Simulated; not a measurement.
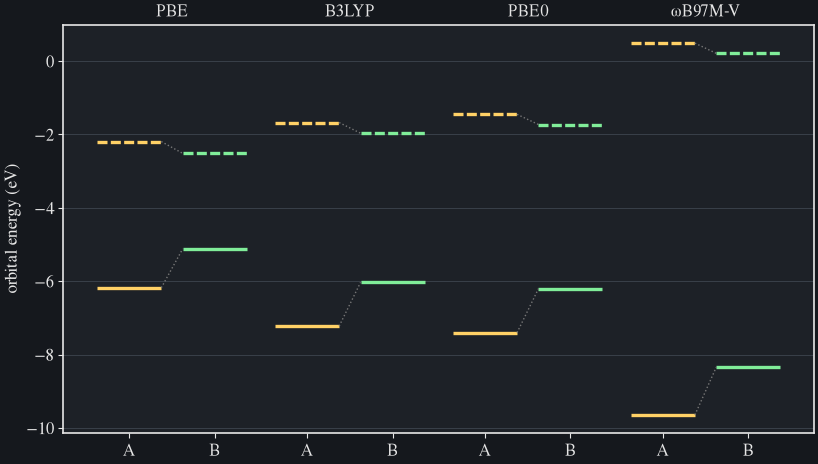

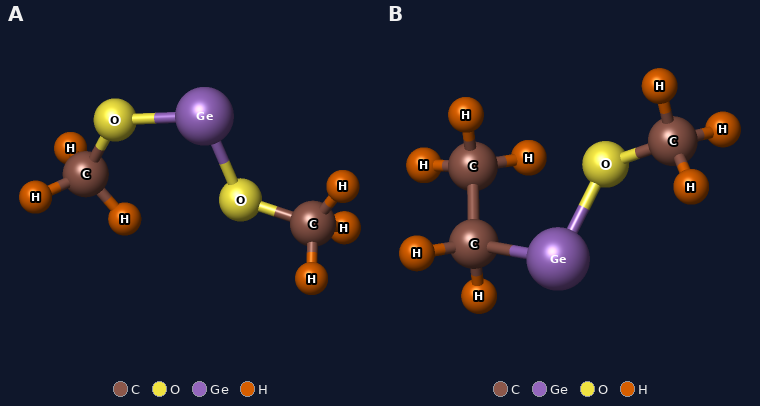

One change: A, C₂H₆GeO₂ (SMILES C[O][Ge][O]C), becomes B, C₃H₈GeO (SMILES C[CH2][Ge][O]C). CH₃O (bound through O) on Ge is replaced by C₂H₅. HOMO (solid) and LUMO (dashed) computed in def2-TZVPP at PBE0-D4/def2-TZVP geometries, both minima by their frequencies, gas phase. Empty levels above zero depend strongly on the basis.

What does the change do to HOMO and LUMO?

PBE: the HOMO rises by 1.06 eV, the LUMO falls by 0.32 eV, and the separation goes from 3.99 to 2.61 eV. B3LYP: the HOMO rises by 1.19 eV, the LUMO falls by 0.29 eV, and the separation goes from 5.55 to 4.07 eV. PBE0: the HOMO rises by 1.20 eV, the LUMO falls by 0.28 eV, and the separation goes from 5.95 to 4.48 eV. ωB97M-V: the HOMO rises by 1.30 eV, the LUMO falls by 0.28 eV, and the separation goes from 10.14 to 8.55 eV.

Do the functionals agree on the effect?

They agree on the direction for both levels; the HOMO shift lies between 1.06 and 1.30 eV and the LUMO shift between −0.32 and −0.28 eV, while the separations themselves differ by up to 6.2 eV between functionals.

Note: one conformer of each flexible molecule.
